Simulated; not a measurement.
# Twisted fluorographene monolayer on bilayer, 27.80° (156 atoms): a short ab initio trajectory, part 3 of 3

Wanted: a short trajectory of twisted fluorographene monolayer on bilayer, 27.80° (156 atoms) with its pair distributions.

Kohn-Sham DFT, RPBE+D4, PAW (set soft_2), plane waves.

The cell: 78 C and 78 F. Sampling is at Γ alone, for a cell whose shortest periodic width is 8 Å.

So far. Step 3 (Dynamics started at 400 K): Over the second half of 100 fs the temperature averages 321 K with swings of 23 K r.m.s. From first frame to last F has the largest mean square displacement, 0.020 Å² at the end; the farthest move is 0.25 Å. The mean temperature of 321 K lies well off the 400 K of the input, so the thermostat hasn't yet brought the run to equilibrium. The run spans 0.10 ps, too short for its means to be equilibrium values.

### Step 5. Single point at the last frame

The last frame is solved again with fuller output, to read the electronic structure of a thermally displaced geometry.

Contents of input.yaml:

```yaml
crystal:
  lattice:
    - [9.3744, 0.0, 0.0]
    - [-4.6872, 8.11847, 0.0]
    - [0.0, 0.0, 31.44]
  atoms:
    - { symbol: C, position: [0.12281, 0.17428, 0.31074] }
    - { symbol: C, position: [0.16971, 0.04589, 0.29429] }
    - { symbol: F, position: [0.12406, 0.18118, 0.35348] }
    - { symbol: F, position: [0.18251, 0.04836, 0.25129] }
    - { symbol: C, position: [0.18796, 0.47672, 0.31045] }
    - { symbol: C, position: [0.25055, 0.3565, 0.29392] }
    - { symbol: F, position: [0.18757, 0.47221, 0.35339] }
    - { symbol: F, position: [0.25752, 0.36129, 0.25111] }
    - { symbol: C, position: [0.27379, 0.79876, 0.31381] }
    - { symbol: C, position: [0.31854, 0.65824, 0.29705] }
    - { symbol: F, position: [0.27484, 0.79019, 0.35636] }
    - { symbol: F, position: [0.33202, 0.6746, 0.25262] }
    - { symbol: C, position: [0.34981, 0.10074, 0.31462] }
    - { symbol: C, position: [0.39863, 0.96782, 0.29727] }
    - { symbol: F, position: [0.35356, 0.10334, 0.35882] }
    - { symbol: F, position: [0.41928, 0.97184, 0.25412] }
    - { symbol: C, position: [0.43021, 0.40479, 0.31137] }
    - { symbol: C, position: [0.48082, 0.27589, 0.29882] }
    - { symbol: F, position: [0.4295, 0.39663, 0.35638] }
    - { symbol: F, position: [0.48206, 0.26843, 0.25641] }
    - { symbol: C, position: [0.50081, 0.70613, 0.31209] }
    - { symbol: C, position: [0.55348, 0.57791, 0.29689] }
    - { symbol: F, position: [0.50066, 0.71551, 0.35468] }
    - { symbol: F, position: [0.55369, 0.57059, 0.25393] }
    - { symbol: C, position: [0.58641, 0.0162, 0.3121] }
    - { symbol: C, position: [0.63794, 0.89281, 0.29749] }
    - { symbol: F, position: [0.59546, 0.01409, 0.35573] }
    - { symbol: F, position: [0.64436, 0.88523, 0.25385] }
    - { symbol: C, position: [0.659, 0.32352, 0.3136] }
    - { symbol: C, position: [0.71554, 0.19966, 0.29702] }
    - { symbol: F, position: [0.66992, 0.32901, 0.35677] }
    - { symbol: F, position: [0.73008, 0.19683, 0.25362] }
    [... 118 atom lines left out ...]
    - { symbol: F, position: [0.95777, 0.40691, 0.74588] }
    - { symbol: F, position: [0.02635, 0.59211, 0.63958] }
    - { symbol: C, position: [0.89205, 0.64055, 0.70035] }
    - { symbol: C, position: [0.93803, 0.81025, 0.68818] }
    - { symbol: F, position: [0.88511, 0.62495, 0.74596] }
    - { symbol: F, position: [0.93594, 0.82781, 0.6422] }
kpoints:
  mp_grid: { grid: [1, 1, 1] }
hamiltonian:
  xc: rpbe
  dispersion: d4
scf:
  occupations: { method: fixed }
output:
  forces: true
  populations: true
  dos:
    method: { smearing: { sigma: 0.08 } }
    de: 0.1
    projected:
      site_lists:
        C: [C]
        F: [F]
        layer_1: [0, 1, 2, 3, 4, 5, 6, 7, 8, 9, 10, 11, 12, 13, 14, 15, 16, 17, 18, 19, 20, 21, 22, 23, 24, 25, 26, 27, 28, 29, 30, 31, 32, 33, 34, 35, 36, 37, 38, 39, 40, 41, 42, 43, 44, 45, 46, 47, 48, 49, 50, 51]
        layer_2: [52, 53, 54, 55, 56, 57, 58, 59, 60, 61, 62, 63, 64, 65, 66, 67, 68, 69, 70, 71, 72, 73, 74, 75, 76, 77, 78, 79, 80, 81, 82, 83, 84, 85, 86, 87, 88, 89, 90, 91, 92, 93, 94, 95, 96, 97, 98, 99, 100, 101, 102, 103]
        layer_3: [104, 105, 106, 107, 108, 109, 110, 111, 112, 113, 114, 115, 116, 117, 118, 119, 120, 121, 122, 123, 124, 125, 126, 127, 128, 129, 130, 131, 132, 133, 134, 135, 136, 137, 138, 139, 140, 141, 142, 143, 144, 145, 146, 147, 148, 149, 150, 151, 152, 153, 154, 155]
  eigenvalues: true
  write_density: true
  write_potential: true
  volumetric_format: npy
```

Started as:

```sh
> dft run input.yaml --threads 4 --pin off --max-ram 8192MiB --backend cpu --events-out ev --progress --plain --runs-dir out
```

Numbers of over 12 decimals in the logs are rounded to 6 here.

The program printed:

```text
[...]
Crystal: 156 atoms, lattice volume = 2392.766 Å³
Basis set: ecut = 420 eV, 46761 PW (Γ), exchange–correlation on 128×128×432 points (8 copies of the dense FFT grid, shifted against one another)
Bands: 585, of which v1, the nominal top of the filled ones, is band 429 counted from 1 (428 counted from 0)
Symmetry: 1 space group operations
[...]
k-points: 1
[...]
SCF iter   1: F=—  HF=-82827.874379 eV  |F-HF|=—  |Δ(HF+E_count)|=         —  Δρ=8.82e-3  dr2=8.92e-1  ethr=1.77e-3  ⟨swp⟩=6.0  Hψ=2404  notcnv=0  defer=154
[...]
SCF iter   9: F=-82827.648231 eV  HF=-82827.648231 eV  |F-HF|=1.74e-8  |Δ(HF+E_count)|=   2.03e-7  Δρ=1.40e-6  dr2=3.08e-8  ethr=1.17e-11  ⟨swp⟩=29.0  Hψ=5956  notcnv=0
SCF 1 converged in 9 iterations: F = -82827.648231 eV  dr2 = 3.08e-8
[...]
WARN: The output density's exchange-correlation potential varies sharply where the density is thin. Do not read a vacuum level from v_tot or v_xc, or from such a field of the output density. On a cell that repeats whose density bears no net charge and no dipole along the vacuum's axis use v_es (v_loc + v_h of the components); [...]
SCF converged after 9 iterations
Free energy (F): -82827.648231 eV
[...]
Internal energy: -82827.648231 eV  (E = F + TS)
E sigma→0 (E₀):  -82827.648231 eV
Fermi energy:    -0.432178 eV
[...]
--- Forces (eV/Å), atoms counted from 1 ---
  atom   1  C     -1.58595212     0.70131283    -1.41430037
  atom   2  C      0.80196279     0.97161253     1.74160994
  atom   3  F      0.58761711    -0.29963711     1.03523931
  atom   4  F     -0.15260664    -0.11139895    -0.21021092
  atom   5  C      1.70263580     1.22925363    -0.83166730
  atom   6  C     -0.09493394    -0.81743154     1.05453953
  atom   7  F      0.12057951     0.26069967     1.11029406
  atom   8  F      0.01378926    -0.25679247    -0.64303266
  atom   9  C      0.36029273    -2.91285073    -1.27438684
  atom  10  C      0.66724128     1.65469313    -1.17420409
  atom  11  F     -0.20280252     0.55682842     1.12420597
  atom  12  F     -0.05453297    -0.81472569     0.58402753
  atom  13  C      0.66300726    -0.47703891    -0.56919864
  atom  14  C      2.10237602     1.59555637     1.04068793
[...]
atom 155  F      0.08271067     0.81199121    -1.36111415
  atom 156  F      0.48154910    -1.09421756     1.27359814
  max |Σ_I F_I| component: 4.71e-4 eV/Å
--- Band table (eV) ---
[...]
--- Löwdin populations: 156 sites ---
  site symbol       q [e]
     0      C      3.7118
     1      C      3.7064
     2      F      7.2069
[...]
155      F      7.2460
  spilling = 0.006751 (of n_electrons = 858.000000)
```

Run time: 59 s. Hardware: 4 threads of Arm Neoverse V2, shared host; peak memory 3.5 GiB.

The program notes that the exchange-correlation potential is rough where the density is thin.

Numbers from this run:

```
free energy                                      : -82827.6482 eV
free energy per atom                             : -530.9465 eV/atom
SCF cycles                                       : 9
r.m.s. force component                           : 1.013 eV/Å
longest force                                    : 4.148 eV/Å
Fermi energy                                     : -0.4322 eV
gap (highest filled to lowest empty level) : 2.578 eV
potential in mid-vacuum, over the Fermi level    : 7.396 eV
potential 4.5 Å over the upper face              : 7.396 eV
potential 4.5 Å under the lower face             : 7.395 eV
spilling of the projection                       : 0.006751
```

Length of the force by element:

| element | coordination | atoms | mean length of the force (eV/Å) | spread | least | most |
| --- | --- | --- | --- | --- | --- | --- |
| C | all | 78 | 2.01 | 0.824 | 0.195 | 4.15 |
| F | all | 78 | 1.08 | 0.517 | 0.257 | 3.34 |

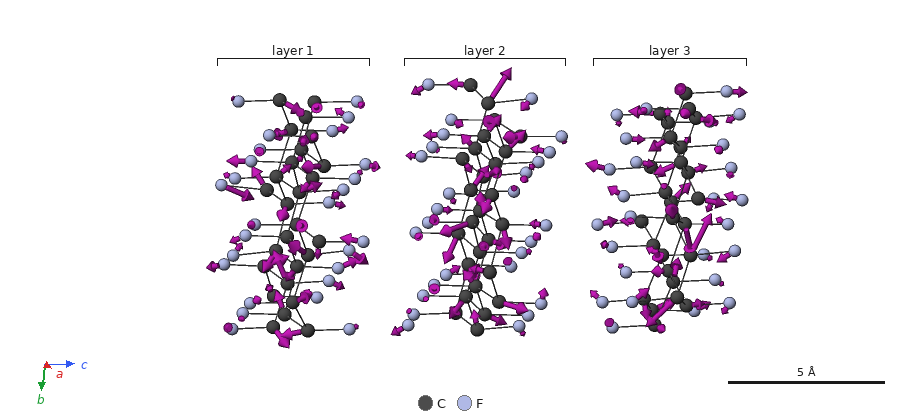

Forces as arrows; the longest in the cell is 4.15 eV/Å. Bonds to atoms that aren't drawn are left out. Some periodic images of atoms are drawn too.

Löwdin charges by element (they lack the spilled electrons, 0.037 e an atom on average):

| element | coordination | atoms | mean charge (e) | spread | least | most |
| --- | --- | --- | --- | --- | --- | --- |
| C | all | 78 | 0.294 | 0.0085 | 0.268 | 0.311 |
| F | all | 78 | -0.22 | 0.0151 | -0.256 | -0.185 |

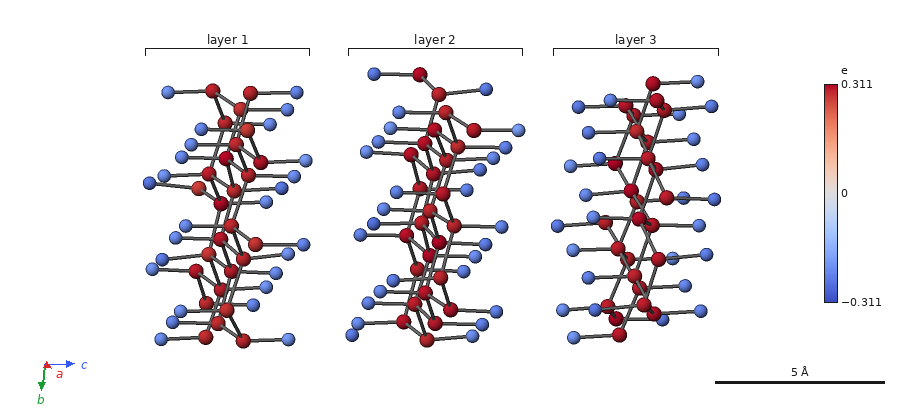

Atoms coloured by Löwdin charge. Bonds to atoms that aren't drawn are left out. Some periodic images of atoms are drawn too.

By region:

| region | atoms | mean length of the force (eV/Å) |
| --- | --- | --- |
| layer 1 | 52 | 1.54 |
| layer 2 | 52 | 1.54 |
| layer 3 | 52 | 1.56 |

States in the cell by windows of 1 eV, zero at the Fermi level; the larger projections on atomic orbitals stand beside the total:

| from (eV) | to (eV) | total | F p | layer 2 | layer 3 | layer 1 | C p | C s |
| --- | --- | --- | --- | --- | --- | --- | --- | --- |
| -14 | -13 | 28.0 | 2.8 | 11.0 | 11.1 | 5.6 | 10.2 | 12.1 |
| -13 | -12 | 8.4 | 1.0 | 1.0 | 1.1 | 6.3 | 3.1 | 3.5 |
| -12 | -11 | 35.6 | 5.0 | 11.7 | 11.7 | 11.9 | 19.7 | 9.0 |
| -11 | -10 | 0.0 | 0.0 | 0.0 | 0.0 | 0.0 | 0.0 | 0.0 |
| -10 | -9 | 20.4 | 12.0 | 7.8 | 6.7 | 5.6 | 3.6 | 2.3 |
| -9 | -8 | 59.1 | 29.5 | 20.5 | 19.5 | 18.5 | 20.4 | 4.6 |
| -8 | -7 | 87.0 | 40.2 | 27.3 | 28.0 | 30.9 | 41.0 | 1.5 |
| -7 | -6 | 60.8 | 39.1 | 19.7 | 20.5 | 20.3 | 19.3 | 0.6 |
| -6 | -5 | 39.2 | 18.6 | 12.6 | 13.1 | 13.3 | 19.6 | 0.6 |
| -5 | -4 | 99.7 | 85.9 | 33.5 | 31.9 | 33.6 | 10.1 | 2.8 |
| -4 | -3 | 102.0 | 93.4 | 33.7 | 35.0 | 32.7 | 5.9 | 2.0 |
| -3 | -2 | 71.1 | 55.7 | 23.4 | 24.0 | 23.1 | 12.2 | 2.6 |
| -2 | -1 | 36.4 | 23.5 | 11.9 | 11.9 | 12.3 | 12.4 | 0.3 |
| -1 | 0 | 9.8 | 4.2 | 4.0 | 4.0 | 1.8 | 5.5 | 0.0 |
| 0 | 1 | 2.5 | 0.9 | 0.0 | 0.0 | 2.5 | 1.5 | 0.0 |
| 1 | 2 | 0.0 | 0.0 | 0.0 | 0.0 | 0.0 | 0.0 | 0.0 |
| 2 | 3 | 4.0 | 0.9 | 1.8 | 1.9 | 0.1 | 2.4 | 0.1 |
| 3 | 4 | 2.0 | 0.5 | 0.1 | 0.0 | 1.8 | 1.2 | 0.0 |
| 4 | 5 | 23.8 | 5.7 | 9.8 | 9.5 | 3.7 | 15.2 | 0.6 |

The curve was stored every 0.100 eV, coarse against its broadening of 0.08 eV, so these counts are rough.

With fixed occupations the program's Fermi level is the highest filled level; weight inside the gap is the broadening of levels at its edges.

Between -26 and -14 eV lie 197 more states.

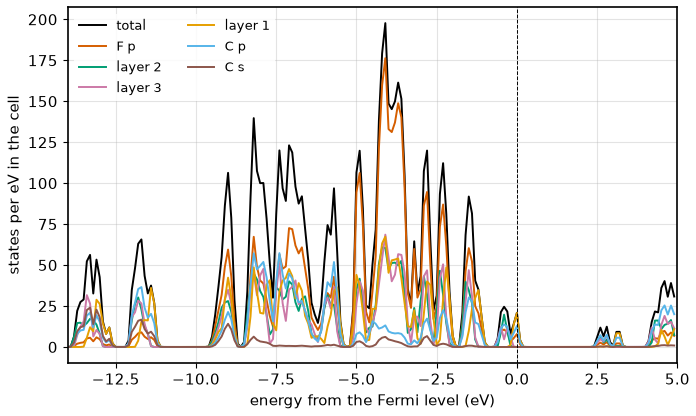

Total and projected density of states, with the broadening of the input.

The levels nearest the highest filled one (over half full), pooled over k-points and spins:

| level less the highest filled one (eV) | occupation |
| --- | --- |
| -0.509 | 2 |
| -0.439 | 2 |
| -0.352 | 2 |
| -0.275 | 2 |
| -0.0561 | 2 |
| 0 | 2 |
| 2.58 | 0 |
| 2.79 | 0 |
| 3.15 | 0 |
| 4.20 | 0 |
| 4.31 | 0 |
| 4.38 | 0 |

Planar average of the electrostatic potential energy along the normal, with the Fermi level as zero, after a running mean with a triangular window 4 Å wide at its base:

| height (Å) | potential energy (eV) |
| --- | --- |
| 0.0 | 7.40 |
| 1.3 | 7.40 |
| 2.5 | 7.40 |
| 3.8 | 7.40 |
| 4.9 | 7.39 |
| 6.3 | 6.38 |
| 7.6 | 0.90 |
| 8.7 | -6.77 |
| 10.0 | -8.60 |
| 11.2 | -1.76 |
| 12.5 | 3.98 |
| 13.8 | -0.05 |
| 15.0 | -7.64 |
| 16.3 | -8.25 |
| 17.5 | -0.90 |
| 18.8 | 4.02 |
| 20.1 | -0.95 |
| 21.3 | -8.29 |
| 22.6 | -7.54 |
| 23.7 | 0.14 |
| 25.0 | 6.11 |
| 26.3 | 7.39 |
| 27.5 | 7.40 |
| 28.8 | 7.40 |
| 30.0 | 7.40 |
| 31.3 | 7.40 |

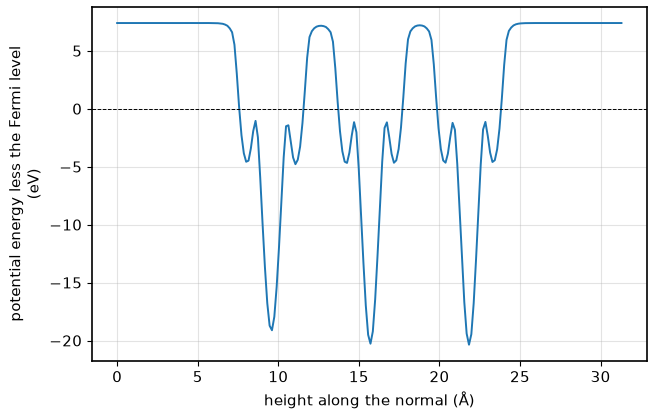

Planar average of the electrostatic potential energy; the dashed line is the Fermi level.

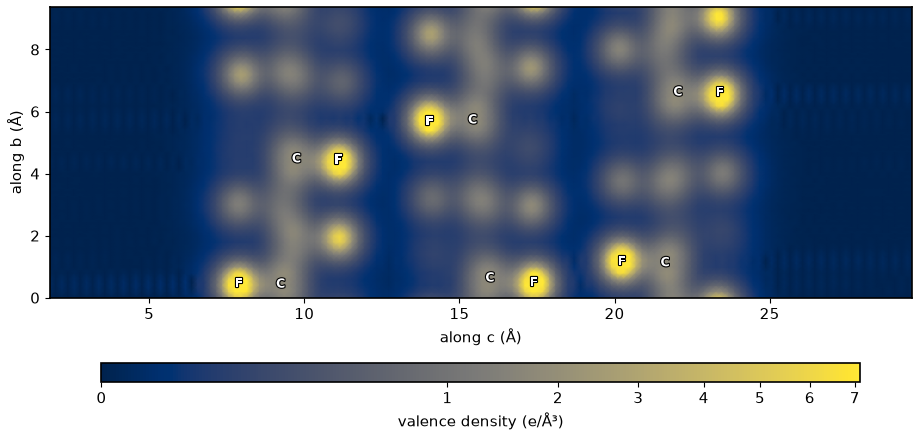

Valence density in the cb plane at fractional x = 0.174, with atoms of C and F within 0.2 Å of it. It is the smooth field of the valence electrons, not physical close to the nuclei. The colour scale is stretched toward low values. The far vacuum is left out of the map.

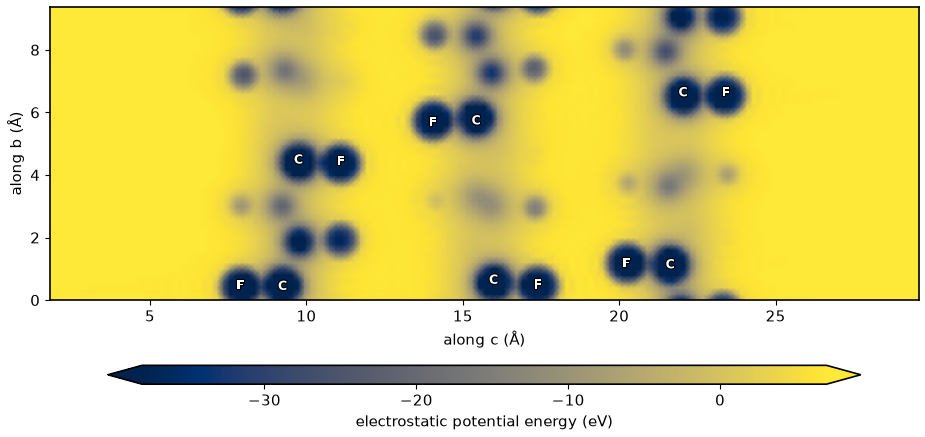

Electrostatic potential energy in the cb plane at fractional x = 0.174, with atoms of C and F within 0.2 Å of it. With pseudopotentials it is smooth inside the atoms' cores, unlike the true potential. The far vacuum is left out of the map.

Mean Löwdin charges: C +0.29, F -0.22 e (they miss 0.68 % of the electrons, so they add up to more than the cell's charge). Charges this small depend on the projection, at times even in sign. The largest share in the top eV of filled states is C p (57 % of the projected weight), and in the lowest eV of empty states C p (63 % of the projected weight). The potential stands 7.40 eV above the highest filled level over the upper face and 7.40 eV under the lower one, a reading of the ionisation potential at this level on the run's k-points.

A closer look about F60, whose charge lies farthest from its element's mean: 17 atoms, nearest first, numbered in the order of the input, with positions taken from that point.

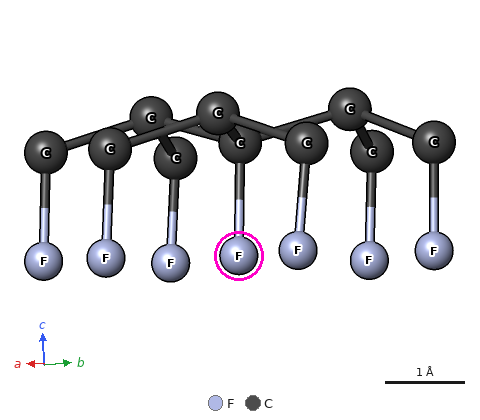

The atoms of the table, within 3.0 Å (arrows a, b, c point along x, y, z); some may hide others; the central atom is ringed.

| atom | x | y | z | distance (Å) | bonds | Löwdin charge (e) | Fx | Fy | Fz (eV/Å) |
| --- | --- | --- | --- | --- | --- | --- | --- | --- | --- |
| F60 | 0.00 | 0.00 | 0.00 | 0.00 | 1 | -0.26 | -1.14 | -0.24 | 0.93 |
| C58 | -0.15 | 0.01 | 1.45 | 1.46 | 4 | 0.29 | 1.93 | 0.86 | -3.18 |
| C69 | 1.31 | 0.47 | 1.78 | 2.26 | 4 | 0.31 | -0.91 | 0.64 | 1.71 |
| C53 | -0.44 | -1.43 | 1.85 | 2.38 | 4 | 0.30 | -2.58 | -0.32 | 1.92 |
| C57 | -1.19 | 1.06 | 1.85 | 2.44 | 4 | 0.31 | -1.17 | -0.55 | 0.62 |
| F72 | 2.44 | -0.63 | -0.05 | 2.52 | 1 | -0.21 | -0.06 | 0.11 | 1.01 |
| F64 | -0.79 | 2.42 | -0.05 | 2.54 | 1 | -0.22 | -0.30 | 0.22 | 0.19 |
| F56 | 0.66 | -2.48 | 0.05 | 2.57 | 1 | -0.22 | -0.05 | 0.14 | 0.21 |
| F100 | -2.56 | 0.53 | -0.04 | 2.62 | 1 | -0.23 | -0.72 | 0.40 | 0.36 |
| F76 | 1.88 | 1.86 | -0.07 | 2.65 | 1 | -0.22 | -1.29 | 0.57 | 0.20 |
| F96 | -1.88 | -1.99 | 0.05 | 2.73 | 1 | -0.20 | -0.36 | -0.04 | -0.97 |
| C70 | 2.36 | -0.55 | 1.35 | 2.78 | 4 | 0.29 | 0.72 | -1.44 | -0.04 |
| C74 | 1.68 | 1.93 | 1.31 | 2.87 | 4 | 0.30 | 0.50 | -1.26 | -1.00 |
| C54 | 0.60 | -2.42 | 1.44 | 2.88 | 4 | 0.30 | 0.44 | -1.10 | -1.09 |
| C62 | -0.81 | 2.46 | 1.34 | 2.92 | 4 | 0.30 | -1.11 | 1.86 | -1.19 |
| C94 | -1.93 | -1.89 | 1.39 | 3.04 | 4 | 0.30 | 0.41 | 0.84 | 0.52 |
| C98 | -2.67 | 0.57 | 1.36 | 3.05 | 4 | 0.30 | 1.66 | 2.46 | -1.42 |

The column of bonds counts only the pairs C-C within 1.85 Å, C-F within 1.62 Å; other neighbours, such as metal atoms beside each other in a compound, aren't counted, and periodic images can show an atom twice.

### Step 6. What came out

| Quantity | Value |
| --- | --- |
| mean temperature, second half | 320.7 K |
| temperature swing, second half | 23.44 K |
| free energy per atom | -530.9465 eV/atom |
| r.m.s. force component | 1.013 eV/Å |
| gap (highest filled to lowest empty level) | 2.578 eV |
| potential in mid-vacuum, over the Fermi level | 7.396 eV |
| wall time of the 3 DFT runs | 39 min |

What this shows: Over the second half of 100 fs the temperature averages 321 K with swings of 23 K r.m.s. The mean temperature of 321 K lies well off the 400 K of the input, so the thermostat hasn't yet brought the run to equilibrium. The run spans 0.10 ps, too short for its means to be equilibrium values. With the cutoffs above, all C atoms have 4 and all F atoms have 1 bonded neighbour. The highest filled and lowest empty levels differ by 2.58 eV at Γ alone; the mesh holds the band edges only if they fold onto it, so the gap at this level can be narrower or closed, while semilocal functionals tend to narrow gaps against experiment. The potential stands 7.40 eV above the highest filled level over the upper face and 7.40 eV under the lower one, a reading of the ionisation potential at this level on the run's k-points.

[Logs are printed without paths, hosts, clocks, repeated set-up lines and the standing remarks that a program may print on its own settings, such as how far it seeks lower states.]

[Hosts, paths, dates, database ids (printed as entryN), source tags and the programs' standing remarks are cut or masked in the printed files.]
